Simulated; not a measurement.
```xyz
8
charge 0, multiplicity 1
H    -1.1748    0.9554    0.3717
Si   -0.4349    0.2197    1.4327
C     1.4067    0.2642    1.1071
H    -0.9310   -1.1831    1.4580
H    -0.7529    0.8491    2.7431
H     1.7722    1.2932    1.0867
H     1.6420   -0.1987    0.1462
H     1.9514   -0.2742    1.8858
```

What structure does this define?

It has 8 atoms: 1 carbon, 6 hydrogen and 1 silicon (CH₆Si). The point group is C3v. Coordination: 1 Si tetrahedral; 1 C tetrahedral.

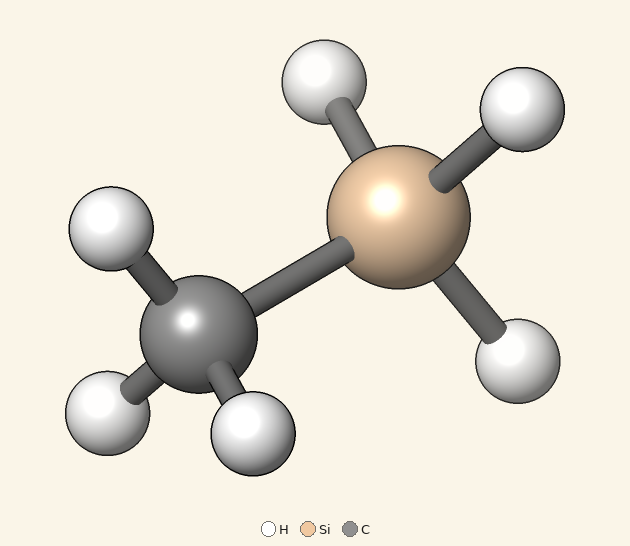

Figure made from data computed with an electronic-structure code.

The MP2/def2-QZVPP run behind this (8 atoms in its input) took 2.6 s (wall time) on 8 threads of Arm Neoverse V1. The host was shared, so the time is rough. The program was a development build.
